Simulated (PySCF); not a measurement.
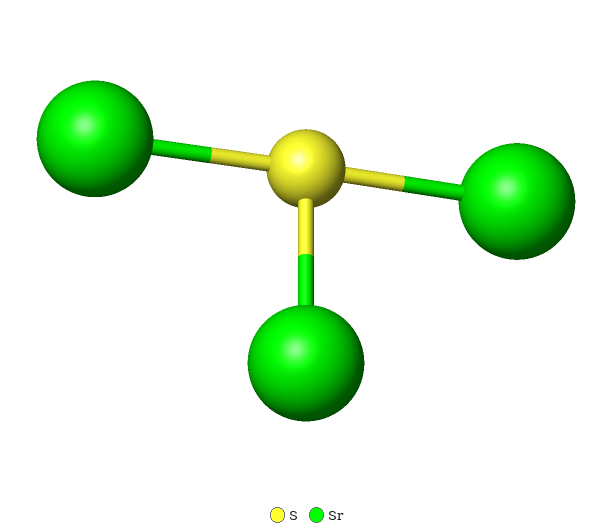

Ball-and-stick drawing of a structure.

The species has charge +1 and is a spin doublet.

Identify the structure.

Formula Sr₃S⁺. The point group is C2v. It is an open-shell species. All atoms lie on one plane. Coordination: 1 S T-shaped.

The parts below concern this one geometry. Atoms keep their numbers from picture to picture. Computed geometry: PBE0/def2-SVP with core potentials optimisation.

## Geometry

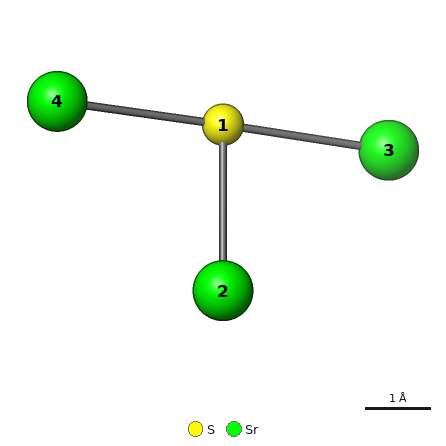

Give the bond lengths.

```json
{"bond": "S1–Sr2", "length (Å)": "2.787"}
{"bond": "S1–Sr3", "length (Å)": "2.746"}
{"bond": "S1–Sr4", "length (Å)": "2.746"}
```

## Electronic properties

Method: UKS-based PBE0, S def2-SVP, Sr def2-SVP with ECP28; scalar-relativistic core potentials; density fitting (PySCF 2.14.0).

Predict the main results.

- HOMO energy (Kohn–Sham orbital): −6.65 eV
- ⟨S²⟩ of the determinant: 0.855
- mean static polarisability: 530.0 bohr³
- harmonic zero-point energy: 4.5 kJ/mol

The run warned: a mode under 25 cm-1 is near the numerical noise.

## Vibrations

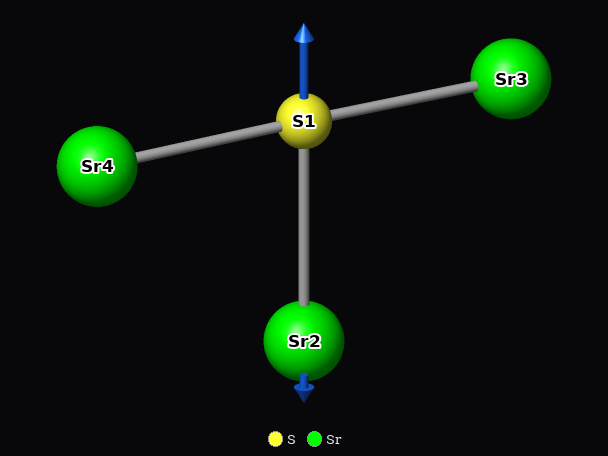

The arrows show one normal mode. Harmonic vibrations computed with UKS-based PBE0, S def2-SVP, Sr def2-SVP with ECP28; scalar-relativistic core potentials; density fitting (PySCF 2.14.0) at a stationary point of the same level.

Question: Describe the motion.

Answer: Mostly Sr–S stretching.

Question: Estimate its harmonic wavenumber.

Answer: 226 cm⁻¹, symmetry a1 in C2v, infrared intensity 0.7 km/mol; it is mode 5 of 6 counted from the lowest.

The run warned: a mode under 25 cm-1 is near the numerical noise.

## Spin distribution

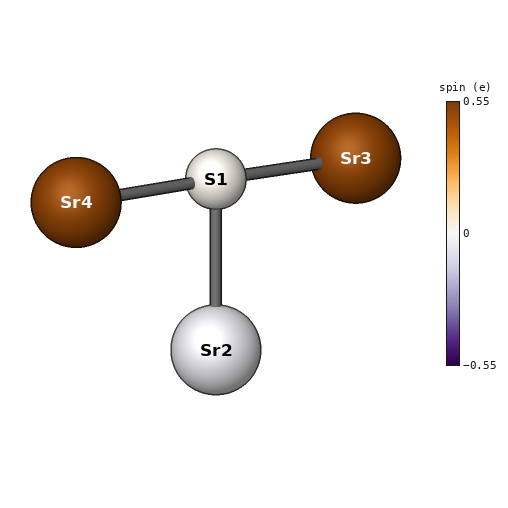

Atoms are coloured by their Mulliken spin populations. Level of theory: UKS-based PBE0, S def2-SVP, Sr def2-SVP with ECP28; scalar-relativistic core potentials; density fitting (PySCF 2.14.0).

List the Mulliken spin populations.

| atom | value (e) |
| --- | --- |
| S1 | 0.02 |
| Sr2 | −0.04 |
| Sr3 | 0.51 |
| Sr4 | 0.51 |

The run warned: a mode under 25 cm-1 is near the numerical noise.

Mulliken values depend strongly on the basis set. Its softest mode lies under 30 cm⁻¹, so another, bent or twisted shape can't be ruled out.

The PySCF run behind this (4 atoms in its input) took 28 s (wall time) on 4 threads (processor not recorded).
